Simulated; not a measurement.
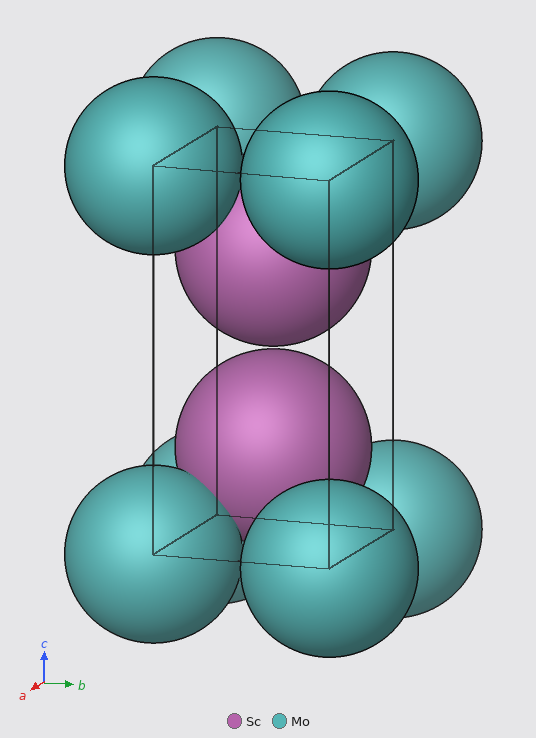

We look at a space-filling model of the crystal slightly off an axis. Thin lines show the conventional unit cell, with boundary atoms drawn in all their periodic places. Cell: a = 3.21 Å, b = 3.21 Å, c = 6.84 Å, α = 90.00°, β = 90.00°, γ = 90.00°.

Provenance: a structure type filled with these elements by a generator (whether the compound takes this form wasn't checked). Earlier steps of the study, as a rule a relaxation of our own, may have changed the cell and positions, so they can lie some per cent off the listed ones. It went into a calculation with the program.

### Describe the crystal.

Formula: Sc2Mo. Its lattice is primitive tetragonal, its space group P4/mmm (No. 123). Cell content: 2 Sc, 1 Mo, that is 1 formula unit.

The numbers come from DFT PBE, scalar-relativistic, plane waves, PAW, using E_cut = 420 eV, 14×14×8 k-mesh, Gaussian smearing of 0.1 eV, no spin polarisation.

### What is the band gap, if any?

A metal: bands cross the Fermi level.

### Give the Bader charge of each element.

Sc +0.89 e; Mo -1.77 e.

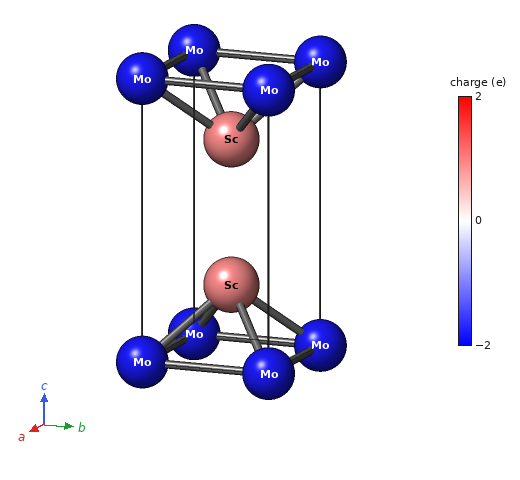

The atoms coloured by those charges. The run's cell of 3 atoms is drawn.

### Can this geometry be taken as optimised?

Yes. All forces vanish to within 0.01 eV/Å. The pressure is 0.0 GPa, close to zero.

Time and hardware: the PBE single point behind this (3 atoms in its input) took 2.5 min (wall time) on one thread of AMD EPYC (Zen 3), with a peak memory of 0.61 GiB. Launch command: `dft run input.yaml --threads 1 --pin off --max-ram 2560MiB --backend cpu --events-out ev --progress --plain --runs-dir out`. The host was shared with other jobs. The program was a development build.
